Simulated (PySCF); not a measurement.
# CoF5 (-2): ligand-field states

Wanted: ligand-field states for CoF5 (-2).

Computed with PySCF 2.14.0 and routines of our own; the level stands in each step. Atoms count from 0.

## (1) The system as given

6 atoms, charge -2, states of the metal's open shell are computed; geometry from: model geometry, bond lengths from ionic radii.

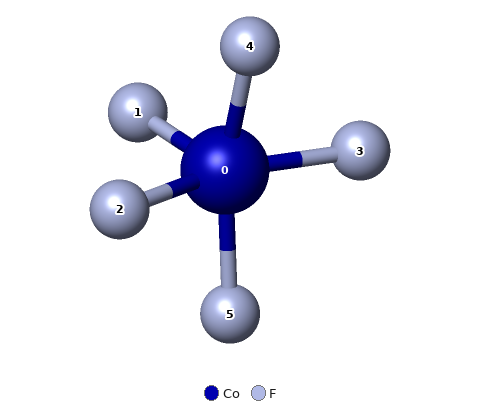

The starting geometry (cobalt blue, fluorine light blue); sticks join atoms by distance alone.

## (2) Ligand-field states: state-averaged CASSCF in water

The job: settings as JSON, then the geometry in Å.

```
{"job": {"kind": "lf", "basis": {"metal": "x2c-TZVPall", "ligand": "x2c-SVPall"}, "nevpt": true, "solvent": "water"}, "charge": -2, "metal": "Co", "open_shell": "d6"}
Co     0.000000     0.000000     0.000000
F      0.000000     0.000000     1.850000
F      1.821894     0.000000    -0.321249
F     -1.821894     0.000000    -0.321249
F      0.000000     1.821894    -0.321249
F     -0.000000    -1.821894    -0.321249
```

With the program's defaults for keys left out, this is: state-averaged CASSCF of the metal d shell, SC-NEVPT2 on the averaged canonical orbitals, state-interaction spin-orbit coupling.

Command:

```sh
$ OMP_NUM_THREADS=1 python lf_run.py task.json out
```

One launch serves the whole session: the jobs run in the order shown.

Log:

```text
basis functions 118, electrons 74, active (6e, 5o)
stage 1: DIIS on the effective Fock matrix, level shift 0.30
cycle   1  E = -1882.0451723012  dE = -1.882e+03  max|g| = 3.876e+00
cycle   2  E = -1887.5148728106  dE = -5.470e+00  max|g| = 1.702e+00
cycle   3  E = -1889.0036034390  dE = -1.489e+00  max|g| = 1.042e+00
cycle   4  E = -1889.2472315924  dE = -2.436e-01  max|g| = 2.253e-01
cycle   5  E = -1889.3232605365  dE = -7.603e-02  max|g| = 1.316e-01
cycle   6  E = -1889.3203788303  dE =  2.882e-03  max|g| = 9.686e-02
cycle   7  E = -1889.3185850987  dE =  1.794e-03  max|g| = 6.247e-02
cycle   8  E = -1889.1214179171  dE =  1.972e-01  max|g| = 3.480e-01
cycle   9  E = -1888.4635484939  dE =  6.579e-01  max|g| = 7.536e-01
cycle  10  E = -1887.3641235819  dE =  1.099e+00  max|g| = 1.222e+00
cycle  11  E = -1886.3450972614  dE =  1.019e+00  max|g| = 1.465e+00
cycle  12  E = -1885.4792860836  dE =  8.658e-01  max|g| = 2.002e+00
cycle  13  E = -1884.9345525191  dE =  5.447e-01  max|g| = 2.176e+00
cycle  14  E = -1884.6000357481  dE =  3.345e-01  max|g| = 2.359e+00
cycle  15  E = -1884.4578423270  dE =  1.422e-01  max|g| = 2.452e+00
stage 2: quasi-Newton rotations from the point of smallest gradient
cycle  17  E = -1889.3304380729  dE = -1.185e-02  max|g| = 9.664e-02
cycle  18  E = -1889.3351473557  dE = -4.709e-03  max|g| = 2.868e-02
cycle  19  E = -1889.3357132747  dE = -5.659e-04  max|g| = 2.267e-03
cycle  20  E = -1889.3357236413  dE = -1.037e-05  max|g| = 9.570e-04
cycle  21  E = -1889.3357249344  dE = -1.293e-06  max|g| = 3.826e-04
cycle  22  E = -1889.3357250753  dE = -1.409e-07  max|g| = 5.541e-05
cycle  23  E = -1889.3357250841  dE = -8.790e-09  max|g| = 1.575e-05
cycle  24  E = -1889.3357250847  dE = -6.021e-10  max|g| = 4.802e-06
converged average energy = -1889.3357250847

 mult deg   label        CASSCF/cm-1   NEVPT2/cm-1
   5   2   5E                  0.0           0.0
   5   1   5B2              1211.0         902.1
   5   1   5A1              4520.0        6368.9
   3   2   3E              13592.3        6874.6
   1   1   1A1             20024.2       11023.5
   3   1   3B2             17438.7       11673.3
   3   1   3A2             18174.6       13374.3
   3   1   3A2             20699.7       16910.8
   5   1   5B1             13557.2       17863.1
   1   2   1E              24684.0       18036.5
   3   2   3E              22583.4       20329.4
   3   2   3E              24155.7       21584.2
   3   2   3E              26698.3       23934.3
   3   1   3B2             26772.3       24672.6
   3   1   3A2             27627.5       25076.4
   1   1   1B1             30439.4       25595.0
   1   1   1B2             33262.5       26489.6
   3   1   3B1             27716.5       26771.0
   1   1   1A2             30822.9       27075.6
   3   1   3A1             27776.5       27602.4
   1   1   1B2             31752.2       27888.2
   3   2   3E              30586.9       28214.3
   3   2   3E              31472.0       30185.7
   3   1   3A1             32031.7       30521.1
   1   1   1A1             35016.3       30958.8
   3   1   3B2             32868.8       31375.7
   3   1   3B1             32755.6       31458.2
   1   2   1E              34407.0       32265.3
   3   2   3E              34722.3       33135.0
   1   2   1E              37311.9       34471.9
   3   1   3B2             38279.3       34611.1
   3   1   3A1             37342.1       36760.6
   1   1   1B1             39799.0       39272.7
   1   1   1A2             41108.9       39438.5
   1   1   1B2             43162.1       39661.5
   3   2   3E              39977.0       39891.7
   3   1   3A2             38540.8       40342.9
   3   1   3B1             38822.5       40469.1
   1   2   1E              44814.8       41582.8
   1   1   1A1             42658.6       41887.2
   1   1   1A1             44679.2       43802.1
   1   2   1E              46078.4       44175.6
   1   1   1B2             47412.6       45180.6
   3   1   3A2             42794.5       45185.2
   3   2   3E              44674.1       45798.3
   1   1   1B1             46653.1       45935.1
   1   2   1E              49126.4       47053.9
   3   1   3A1             47002.5       47095.5
   3   1   3B1             47667.3       47265.1
   1   2   1E              55016.6       50635.6
   1   1   1A1             55296.5       51840.5
   1   1   1A1             52301.6       52419.5
   1   1   1B1             55220.3       53032.6
   1   1   1B1             58880.7       55497.5
   3   2   3E              63544.9       57145.1
   1   1   1A2             61345.6       57756.0
   1   2   1E              60801.9       58434.4
   1   1   1B2             60553.4       59418.9
   3   2   3E              66082.3       59869.7
   3   1   3B1             66429.0       60017.0

spin-orbit levels / cm-1
      0.00  x2  5E 0.96 5B2 0.04
     46.61  x1  5E 0.92 5B2 0.07
    122.57  x1  5E 0.99
    212.84  x2  5E 0.96
    336.21  x1  5E 0.95 5B2 0.04
    411.51  x1  5E 0.95 5B2 0.04
    583.71  x2  5E 1.00
   1203.33  x1  5B2 0.96 5E 0.03
   1207.03  x1  5B2 0.95 5E 0.04
   1288.12  x2  5B2 0.93 5E 0.06
   1312.70  x1  5B2 0.92 5E 0.07
   6687.77  x1  5A1 0.97
   6690.88  x2  5A1 0.97
   6693.27  x1  5A1 0.94 3E 0.05
   6696.33  x1  5A1 0.96 3E 0.03
   6900.95  x1  3E 0.93 5A1 0.05
   6960.72  x1  3E 0.96 5A1 0.03
   7229.73  x2  3E 0.97
   7310.72  x1  3E 0.92 1A1 0.04
   7576.97  x1  3E 0.99
  11465.25  x1  1A1 0.94 3E 0.04
  11994.51  x2  3B2 0.99
  12032.24  x1  3B2 0.99
  13726.98  x2  3A2 0.98
  13805.91  x1  3A2 0.98
  17224.93  x2  3A2 0.98
  17269.63  x1  3A2 0.97
  18158.30  x1  5B1 0.99
  18159.60  x1  5B1 0.99
  18168.96  x2  5B1 0.99
```

It took 9.2 s on 1 thread of Arm Neoverse V2, shared host; peak memory 0.3 GiB.

From this job:

```tsv
quantity	value
spin-orbit constant ζ	549 cm⁻¹
```

Powder susceptibility:

```tsv
T (K)	χT (cm³ K/mol)	μ(eff)
2	2.887	4.80
5	2.980	4.88
10	3.134	5.01
20	3.381	5.20
30	3.534	5.32
50	3.713	5.45
75	3.840	5.54
100	3.912	5.59
150	3.972	5.64
200	3.981	5.64
250	3.970	5.63
300	3.951	5.62
```

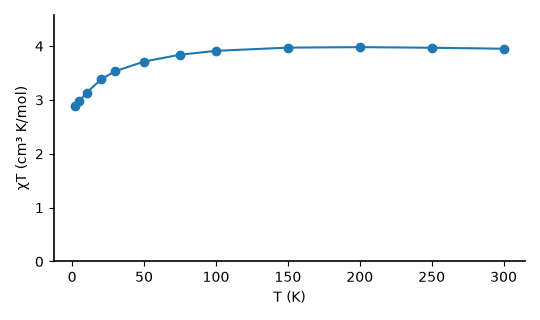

χT against temperature.

The fields below are evaluated on a grid from the run's orbitals.

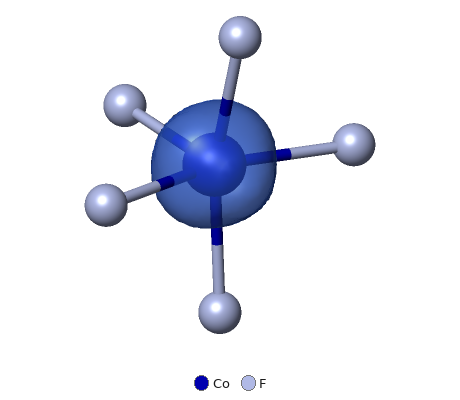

Spin density at ±0.3 e/Å³ (alpha excess blue, beta excess red).

In these pictures sticks join atoms by distance alone, so bonds to metals can be missing or extra.

## (3) Ligand-field states: state-averaged CASSCF (apical angle at 90°) in water

The job: settings as JSON, then the geometry in Å.

```
{"job": {"kind": "lf", "basis": {"metal": "x2c-TZVPall", "ligand": "x2c-SVPall"}, "nevpt": true, "solvent": "water", "reuse": true}, "charge": -2, "metal": "Co", "open_shell": "d6"}
Co     0.000000     0.000000     0.000000
F      0.000000     0.000000     1.850000
F      1.850000     0.000000     0.000000
F     -1.850000     0.000000     0.000000
F      0.000000     1.850000     0.000000
F     -0.000000    -1.850000     0.000000
```

Method: state-averaged CASSCF of the metal d shell, SC-NEVPT2 on the averaged canonical orbitals, state-interaction spin-orbit coupling.

Log:

```text
basis functions 118, electrons 74, active (6e, 5o)
start from the orbitals of the previous structure
stage 1: DIIS on the effective Fock matrix, level shift 0.30
cycle   1  E = -1887.5740185353  dE = -1.888e+03  max|g| = 2.703e+00
cycle   2  E = -1889.1446970955  dE = -1.571e+00  max|g| = 3.620e-01
cycle   3  E = -1889.2179281229  dE = -7.323e-02  max|g| = 1.408e-01
cycle   4  E = -1889.2896106065  dE = -7.168e-02  max|g| = 1.461e-01
cycle   5  E = -1889.1873918690  dE =  1.022e-01  max|g| = 1.899e-01
cycle   6  E = -1889.1366603815  dE =  5.073e-02  max|g| = 2.656e-01
cycle   7  E = -1889.1107882439  dE =  2.587e-02  max|g| = 2.667e-01
cycle   8  E = -1889.0584779442  dE =  5.231e-02  max|g| = 3.021e-01
cycle   9  E = -1889.1196885366  dE = -6.121e-02  max|g| = 2.332e-01
cycle  10  E = -1889.2837174406  dE = -1.640e-01  max|g| = 1.118e-01
cycle  11  E = -1889.2935456772  dE = -9.828e-03  max|g| = 5.045e-02
cycle  12  E = -1889.2938164437  dE = -2.708e-04  max|g| = 5.403e-02
cycle  13  E = -1889.3070535179  dE = -1.324e-02  max|g| = 7.035e-02
cycle  14  E = -1889.2613333028  dE =  4.572e-02  max|g| = 1.228e-01
cycle  15  E = -1889.1418039648  dE =  1.195e-01  max|g| = 2.173e-01
stage 2: quasi-Newton rotations from the point of smallest gradient
cycle  17  E = -1889.3091182111  dE = -1.557e-02  max|g| = 5.362e-02
cycle  18  E = -1889.3109165420  dE = -1.798e-03  max|g| = 2.292e-02
cycle  19  E = -1889.3112471625  dE = -3.306e-04  max|g| = 3.012e-03
cycle  20  E = -1889.3112574409  dE = -1.028e-05  max|g| = 2.256e-03
cycle  21  E = -1889.3112611748  dE = -3.734e-06  max|g| = 3.113e-04
cycle  22  E = -1889.3112613349  dE = -1.601e-07  max|g| = 7.194e-05
cycle  23  E = -1889.3112613541  dE = -1.917e-08  max|g| = 1.251e-05
cycle  24  E = -1889.3112613548  dE = -6.658e-10  max|g| = 4.093e-06
converged average energy = -1889.3112613548

 mult deg   label        CASSCF/cm-1   NEVPT2/cm-1
   5   2   5E                  0.0           0.0
   5   1   5B2              2523.6        2702.5
   3   2   3E              12975.5        6051.7
   1   1   1A1             18210.6        7999.3
   5   1   5A1              5594.5        8196.2
   3   1   3B2             16161.9        9523.0
   3   1   3A2             18643.0       14412.3
   3   1   3A2             19498.9       14791.1
   1   2   1E              24040.4       17168.9
   3   2   3E              22475.6       20070.3
   5   1   5B1             15459.0       20402.9
   3   2   3E              23917.2       21162.9
   3   2   3E              26680.2       24023.9
   1   1   1A2             29478.1       24835.8
   3   1   3B2             27756.0       26273.7
   3   1   3B1             27677.1       26468.0
   1   1   1B2             32786.8       26741.9
   1   1   1B1             31037.2       26771.0
   1   1   1B2             32071.1       26870.1
   3   1   3A2             28953.5       27034.2
   3   2   3E              30774.2       28225.3
   3   1   3A1             28959.6       29508.7
   3   2   3E              32787.6       31421.1
   1   2   1E              34233.7       32039.5
   1   1   1A1             35854.7       32217.9
   3   1   3A1             33172.0       32273.3
   3   1   3B1             33304.6       32549.5
   3   1   3B2             34117.3       33112.9
   3   2   3E              34946.1       34221.6
   1   2   1E              37826.0       34868.3
   3   1   3B2             39231.0       36271.5
   3   1   3A1             38611.4       38643.4
   1   1   1B1             40742.9       40651.3
   1   2   1E              44909.8       41183.3
   1   1   1B2             43677.8       41300.2
   1   1   1A2             42411.9       41306.0
   1   1   1A1             42409.7       41499.5
   3   2   3E              41542.5       41582.0
   3   1   3A2             40361.9       42814.7
   3   1   3B1             40542.7       42853.4
   1   2   1E              46655.2       44301.2
   1   1   1A1             45557.3       44906.6
   1   1   1B1             47024.6       45327.8
   1   1   1B2             48669.8       46701.5
   3   1   3A2             44512.4       47667.1
   3   2   3E              46251.8       48060.1
   1   2   1E              50090.3       48998.2
   3   1   3B1             49241.3       49508.9
   3   1   3A1             48845.3       49699.5
   1   2   1E              55835.4       52186.3
   1   1   1A1             56823.7       53673.8
   1   1   1A1             53861.8       54463.9
   1   1   1B1             55988.8       55427.2
   1   1   1B1             60551.9       57650.6
   3   2   3E              64208.5       58499.1
   1   1   1A2             62842.1       59821.5
   3   2   3E              66432.1       61080.3
   1   2   1E              62381.4       61085.4
   3   1   3B1             67363.7       61441.9
   1   1   1B2             61996.7       61963.4

spin-orbit levels / cm-1
      0.00  x2  5E 0.99
     77.37  x1  5E 0.98
     94.73  x1  5E 0.99
    211.33  x2  5E 0.98
    337.40  x1  5E 0.98
    407.48  x1  5E 0.99
    560.18  x2  5E 1.00
   2932.46  x1  5B2 0.98
   2936.46  x1  5B2 0.98
   3001.03  x2  5B2 0.98
   3020.82  x1  5B2 0.98
   6034.85  x1  3E 0.98
   6122.39  x1  3E 0.98
   6295.67  x1  3E 0.81 1A1 0.16
   6390.53  x2  3E 0.97
   6758.51  x1  3E 0.98
   8480.57  x1  5A1 0.96
   8487.69  x2  5A1 0.99
   8501.23  x1  5A1 1.00
   8501.28  x1  5A1 1.00
   8635.98  x1  1A1 0.81 3E 0.16
   9845.15  x2  3B2 0.98
   9882.17  x1  3B2 0.98
  14711.50  x2  3A2 0.96
  14814.71  x1  3A2 0.98
  15097.53  x2  3A2 0.98
  15139.42  x1  3A2 0.98
  17495.66  x2  1E 0.93
  20222.20  x1  3E 0.89 5B1 0.08
  20341.61  x1  3E 0.94 5B1 0.04
```

Run time: 6.3 s. Hardware: 1 thread of Arm Neoverse V2, shared host; peak memory 0.31 GiB.

From this job:

```tsv
quantity	value
spin-orbit constant ζ	550 cm⁻¹
```

Powder susceptibility:

```tsv
T (K)	χT (cm³ K/mol)	μ(eff)
2	3.102	4.98
20	3.426	5.23
100	3.861	5.56
300	3.778	5.50
```

## (4) Ligand-field states: state-averaged CASSCF (apical angle at 95°) in water

The job: settings as JSON, then the geometry in Å.

```
{"job": {"kind": "lf", "basis": {"metal": "x2c-TZVPall", "ligand": "x2c-SVPall"}, "nevpt": true, "solvent": "water", "reuse": true}, "charge": -2, "metal": "Co", "open_shell": "d6"}
Co     0.000000     0.000000     0.000000
F      0.000000     0.000000     1.850000
F      1.842960     0.000000    -0.161238
F     -1.842960     0.000000    -0.161238
F      0.000000     1.842960    -0.161238
F     -0.000000    -1.842960    -0.161238
```

With the program's defaults for keys left out, this is: state-averaged CASSCF of the metal d shell, SC-NEVPT2 on the averaged canonical orbitals, state-interaction spin-orbit coupling.

Log:

```text
basis functions 118, electrons 74, active (6e, 5o)
start from the orbitals of the previous structure
stage 1: DIIS on the effective Fock matrix, level shift 0.30
cycle   1  E = -1888.8278200866  dE = -1.889e+03  max|g| = 1.420e+00
cycle   2  E = -1889.2850679126  dE = -4.572e-01  max|g| = 2.488e-01
cycle   3  E = -1889.2808100669  dE =  4.258e-03  max|g| = 1.181e-01
cycle   4  E = -1889.3221459278  dE = -4.134e-02  max|g| = 4.863e-02
cycle   5  E = -1889.2356271839  dE =  8.652e-02  max|g| = 1.848e-01
cycle   6  E = -1889.0360339058  dE =  1.996e-01  max|g| = 3.679e-01
cycle   7  E = -1888.6325125119  dE =  4.035e-01  max|g| = 6.487e-01
cycle   8  E = -1888.2866954597  dE =  3.458e-01  max|g| = 7.726e-01
cycle   9  E = -1887.8692681724  dE =  4.174e-01  max|g| = 9.629e-01
cycle  10  E = -1887.4142685821  dE =  4.550e-01  max|g| = 1.160e+00
cycle  11  E = -1886.8962189966  dE =  5.180e-01  max|g| = 1.469e+00
cycle  12  E = -1886.3375693994  dE =  5.586e-01  max|g| = 1.720e+00
cycle  13  E = -1885.4816687699  dE =  8.559e-01  max|g| = 2.034e+00
cycle  14  E = -1884.6214456059  dE =  8.602e-01  max|g| = 2.354e+00
cycle  15  E = -1884.9132040024  dE = -2.918e-01  max|g| = 2.140e+00
stage 2: quasi-Newton rotations from the point of smallest gradient
cycle  17  E = -1889.3266696729  dE = -4.524e-03  max|g| = 4.760e-02
cycle  18  E = -1889.3278705187  dE = -1.201e-03  max|g| = 9.012e-03
cycle  19  E = -1889.3279524905  dE = -8.197e-05  max|g| = 3.624e-03
cycle  20  E = -1889.3279611633  dE = -8.673e-06  max|g| = 1.148e-03
cycle  21  E = -1889.3279622598  dE = -1.096e-06  max|g| = 1.632e-04
cycle  22  E = -1889.3279623069  dE = -4.711e-08  max|g| = 4.162e-05
cycle  23  E = -1889.3279623105  dE = -3.627e-09  max|g| = 1.358e-05
cycle  24  E = -1889.3279623107  dE = -1.753e-10  max|g| = 4.678e-06
converged average energy = -1889.3279623107

 mult deg   label        CASSCF/cm-1   NEVPT2/cm-1
   5   2   5E                  0.0           0.0
   5   1   5B2              2047.6        2024.2
   3   2   3E              13205.7        6386.0
   5   1   5A1              5163.2        7389.6
   1   1   1A1             18926.3        9330.2
   3   1   3B2             16657.9       10376.0
   3   1   3A2             18451.8       13953.5
   3   1   3A2             20010.9       15746.2
   1   2   1E              24301.0       17547.1
   5   1   5B1             14806.5       19466.5
   3   2   3E              22567.3       20265.2
   3   2   3E              24040.7       21338.4
   3   2   3E              26716.3       24012.4
   1   1   1B2             32868.3       25491.8
   3   1   3B2             27429.0       25702.8
   1   1   1A2             30063.5       25872.2
   1   1   1B1             30789.5       26245.6
   3   1   3A2             28473.8       26290.9
   3   1   3B1             27754.4       26674.2
   3   2   3E              30818.3       28303.5
   1   1   1B2             32102.4       28413.1
   3   1   3A1             28525.6       28749.6
   3   2   3E              32295.1       31125.5
   3   1   3A1             32757.1       31568.9
   1   1   1A1             35554.1       31709.6
   3   1   3B1             33064.7       32001.2
   1   2   1E              34356.3       32202.5
   3   1   3B2             33664.9       32439.8
   3   2   3E              34855.9       33590.0
   1   2   1E              37665.1       34721.3
   3   1   3B2             38902.4       35620.2
   3   1   3A1             38138.5       37849.6
   1   1   1B1             40417.4       40135.5
   1   1   1A2             41969.1       40613.1
   1   1   1B2             43476.5       40638.8
   3   2   3E              41012.7       40956.8
   1   2   1E              44967.0       41436.6
   1   1   1A1             42618.7       41824.3
   3   1   3A2             39734.6       41890.1
   3   1   3B1             39977.7       42002.1
   1   2   1E              46510.2       44304.7
   1   1   1A1             45233.3       44404.0
   1   1   1B1             46973.6       45583.4
   1   1   1B2             48232.6       46103.7
   3   1   3A2             43885.0       46675.9
   3   2   3E              45720.9       47284.5
   1   2   1E              49782.2       48294.2
   3   1   3B1             48729.7       48704.9
   3   1   3A1             48216.4       48750.0
   1   2   1E              55522.9       51559.6
   1   1   1A1             56341.5       53048.8
   1   1   1A1             53329.0       53721.5
   1   1   1B1             55716.2       54513.0
   1   1   1B1             59988.9       56872.2
   3   2   3E              64040.1       58070.3
   1   1   1A2             62368.2       59085.0
   1   2   1E              61835.5       60067.5
   3   2   3E              66304.7       60509.5
   3   1   3B1             67054.4       60925.4
   1   1   1B2             61469.4       60939.9

spin-orbit levels / cm-1
      0.00  x2  5E 0.99
     70.64  x1  5E 0.97
    100.65  x1  5E 0.99
    211.07  x2  5E 0.98
    336.72  x1  5E 0.98
    409.06  x1  5E 0.99
    563.87  x2  5E 1.00
   2275.22  x1  5B2 0.98
   2277.57  x1  5B2 0.98
   2343.85  x2  5B2 0.98
   2364.36  x1  5B2 0.97
   6375.75  x1  3E 0.98
   6450.21  x1  3E 0.99
   6717.78  x2  3E 0.97
   6732.00  x1  3E 0.89 1A1 0.08
   7082.12  x1  3E 0.99
   7692.46  x1  5A1 0.98
   7694.31  x2  5A1 0.98
   7702.58  x1  5A1 0.99
   7702.59  x1  5A1 0.99
   9838.60  x1  1A1 0.90 3E 0.08
  10692.19  x2  3B2 0.99
  10728.90  x1  3B2 0.99
  14271.63  x2  3A2 0.97
  14362.26  x1  3A2 0.98
  16052.29  x2  3A2 0.99
  16092.45  x1  3A2 0.98
  17855.41  x2  1E 0.94
  19711.84  x1  5B1 0.96
  19718.03  x1  5B1 0.97
```

Wall time 6.3 s (1 thread of Arm Neoverse V2, shared host); peak memory 0.31 GiB.

From this job:

```tsv
quantity	value
spin-orbit constant ζ	549 cm⁻¹
```

Powder susceptibility:

```tsv
T (K)	χT (cm³ K/mol)	μ(eff)
2	3.074	4.96
20	3.419	5.23
100	3.877	5.57
300	3.818	5.53
```

(Continued in part 2 of 2.)
